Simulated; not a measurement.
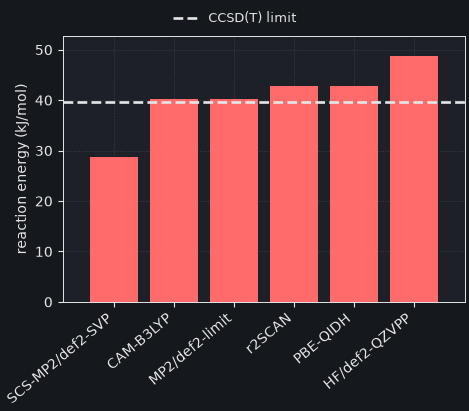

Electronic reaction energy of CH₃ClGeO (C[O][Ge][Cl]) [singlet] + CH₄O (CO) → C₂H₆GeO₂ (C[O][Ge][O]C) [singlet] + HCl (Cl) (SMILES in brackets) at several levels (functionals in def2-TZVPP unless a basis is named), isolated molecules at PBE0-D4 triple-zeta geometries, minima by their frequencies, no zero-point or thermal terms. The line is frozen-core CCSD(T) at the basis limit (MP2 extrapolated from triple and quadruple zeta, plus CCSD(T) less MP2 in a smaller set). PBE-QIDH holds a correlation term that converges slowly with the basis, so part of the distance to the limit is basis error. No dispersion term is added to PBE-QIDH. The distance of SCS-MP2/def2-SVP to the limit includes basis error. The limit lies 6.0 kJ/mol from CCSD(T)/def2-TZVPP, so the line itself is uncertain by a part of that.

**What range do the values span, the line included?**

From 28.6 kJ/mol (SCS-MP2/def2-SVP) to 48.8 kJ/mol (HF/def2-QZVPP).

**Give the values.**

```csv
level,kJ/mol,less CCSD(T) limit
SCS-MP2/def2-SVP,28.6,−11.0
CAM-B3LYP,40.2,0.6
MP2/def2-limit,40.3,0.7
r2SCAN,42.7,3.1
PBE-QIDH,42.8,3.2
HF/def2-QZVPP,48.8,9.1
CCSD(T) limit,39.6,0.0
```

Caveats: no scalar relativity up to krypton; outer-core shells are correlated without core-valence functions, which makes the correlated values less sure; one conformer of each flexible molecule.
